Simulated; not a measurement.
# Electron bands of blue phosphorene 6 layers in an electric field

Blue phosphorene 6 layers; a = 3.248 Å in the plane. A PBE calculation by the program (a plane-wave cutoff of 420 eV and 18 × 18 × 1 k-points). The field stands at right angles to the layer. Each panel has its zero at its own valence-band top.

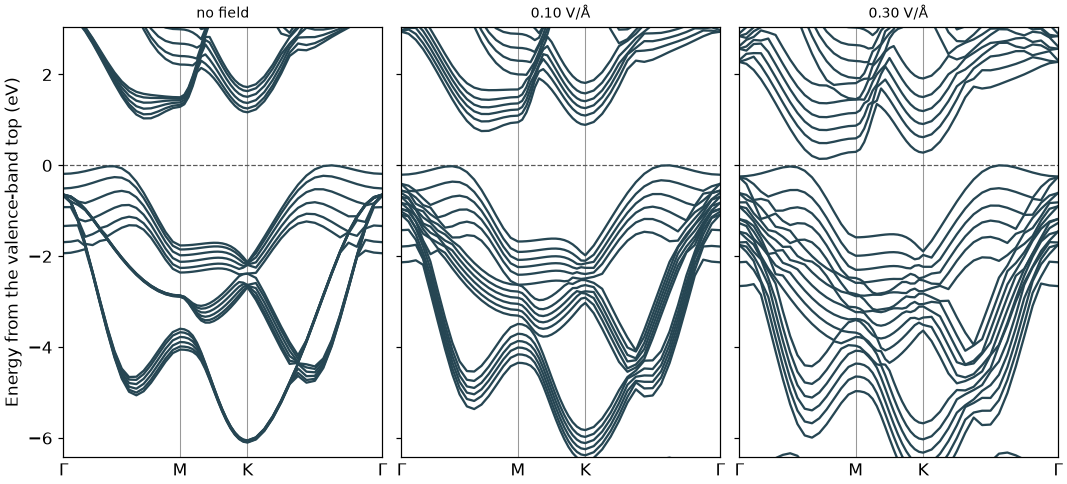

| field | gap on the path (eV) | smallest vertical gap (eV) | valence top | conduction bottom |
| --- | --- | --- | --- | --- |
| no field | 1.03 | 1.46 | between Γ and K (about 38 % of the way from Γ) | between M and Γ (about 31 % of the way from M) |
| 0.10 V/Å | 0.75 | 1.13 | between Γ and K (about 38 % of the way from Γ) | between M and Γ (about 31 % of the way from M) |
| 0.30 V/Å | 0.14 | 0.47 | between Γ and K (about 44 % of the way from Γ) | between M and Γ (about 31 % of the way from M) |

The gap on this path is largest with no field, 1.03 eV, and smallest with 0.30 V/Å, 0.14 eV. PBE as a rule gives too small a gap, so the measured one is probably larger.

Wall times of the underlying runs (PBE-D3(BJ), P, 12 atoms, k-mesh 18×18×1, cutoff 420 eV), all on 4 threads of Arm Neoverse V1, shared host:

| run | runs | wall time |
| --- | --- | --- |
| SCF, bands and DOS | 1 | 36 s |
| SCF and bands | 2 | 38 to 47 s each |
